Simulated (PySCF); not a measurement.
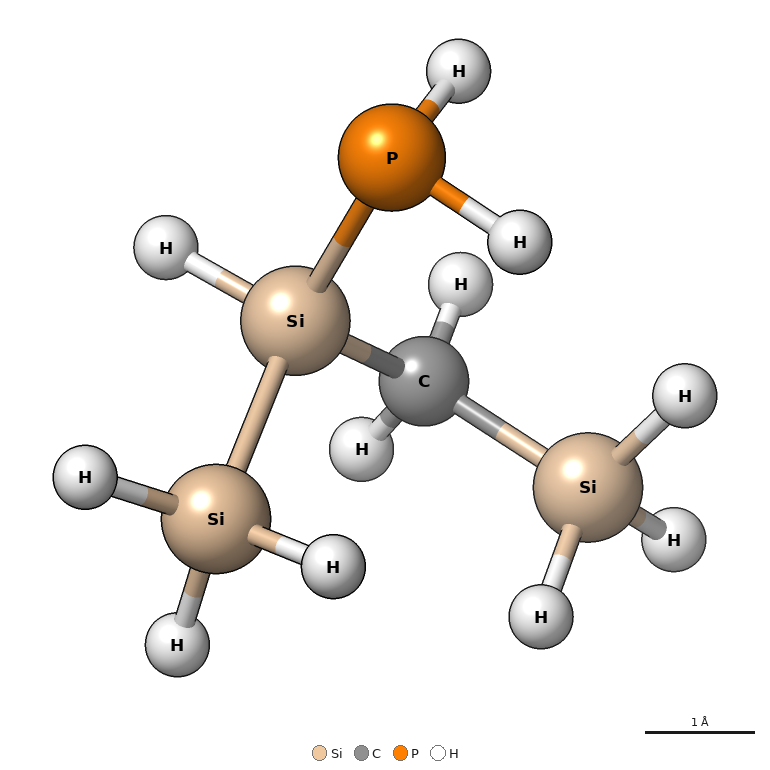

Rendered structure (ball-and-stick style). Every bond is drawn as one stick, whatever its order.

Computed geometry: PBE0-D3(BJ)/def2-SVP optimisation. No frequency run is at hand to confirm it as a minimum.

Identify the structure.

Formula CH₁₁PSi₃. As SMILES it reads `[SiH3]C[Si@@H]([SiH3])P`. It has no ring. Among its groups: Si–H bond. The point group is C1. Coordination: 3 Si tetrahedral; 1 C tetrahedral; 1 P trigonal pyramidal.

The PBE0-D3(BJ)/def2-SVP geometry optimisation behind this (16 atoms in its input) took 80 s on one thread (processor not recorded).
